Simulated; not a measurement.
# Ionisation energy of 12 layers of BN(110)

A slab of 12 layers of BN(110) between vacuum on both sides (PBEsol, 10 × 8 k-points in the plane). The curve is the electrostatic potential energy of an electron, averaged over planes parallel to the surface; zero is the valence edge.

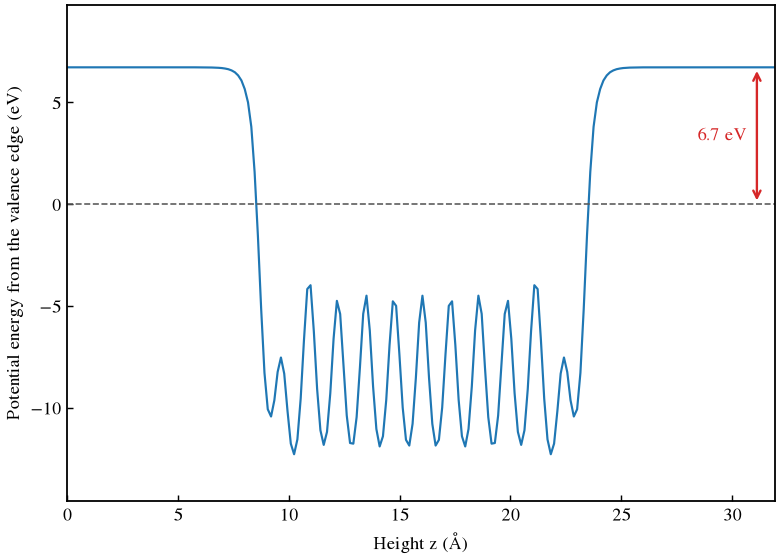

Away from the slab the potential is flat, and its height above the valence edge is the ionisation energy: 6.7 eV on both faces. Near the atoms the curve depends on how their cores are smoothed; only its flat parts count here. PBEsol puts the valence edge too high as a rule, so measured ionisation energies tend to be larger.

Values given without a source come from calculations.

The run (SCF and DOS, PBEsol, BN, 24 atoms, k-mesh 10×8×1, cutoff 420 eV) took 38 s on 4 threads of Arm Neoverse V1, shared host.
